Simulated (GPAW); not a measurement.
# Deformation density of Na₂IrCl₆

Na₂IrCl₆ (space group Fm3̄m, No. 225); a = 9.639 Å. Plotted is the density by PBE in GPAW (a 450 eV cutoff and 4 × 4 × 4 k-points) minus the superposed densities of free spherical atoms, in a plane that holds the shortest Ir–Cl distance. The cell and the atoms were relaxed with PBE first. Red marks more electrons than in the free atoms, blue fewer; grey discs hide the 0.65 Å about each nucleus in or near the plane. Values under −0.25 e/Å³, found near nuclei, share the last colour.

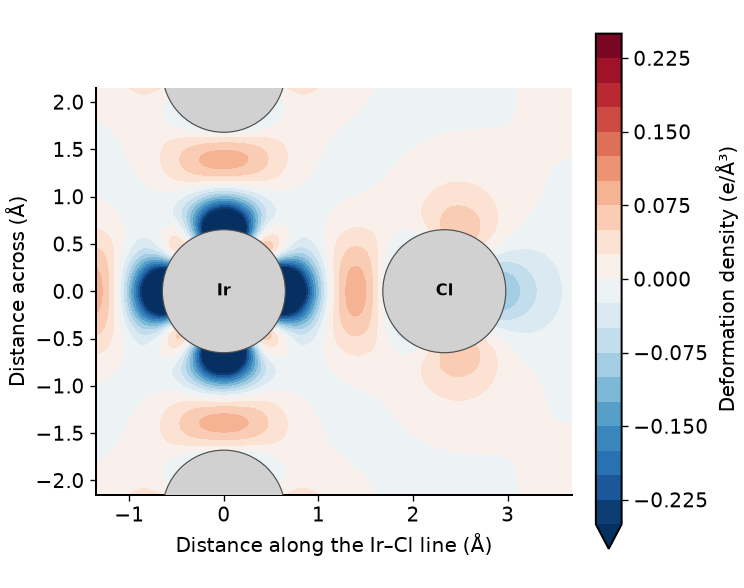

Ir and Cl are 2.33 Å apart. Along the line between them the deformation density peaks 0.94 Å from Cl, at 0.108 e/Å³; halfway it is 0.034 e/Å³. Summed over the region nearest to each atom, the charges are Cl −0.13 e, Ir +0.18 e and Na +0.31 e (positive: electrons lost). The structure is taken as given: this run doesn't tell whether it is the form that the compound takes at room conditions.

Unless a measurement is named, the values are calculated.

Run time: 17 s on 4 MPI ranks of Arm Neoverse V2, shared host (GPAW, SCF and density, PBE, Na2IrCl6, 9 atoms, k-mesh 4×4×4, cutoff 450 eV).
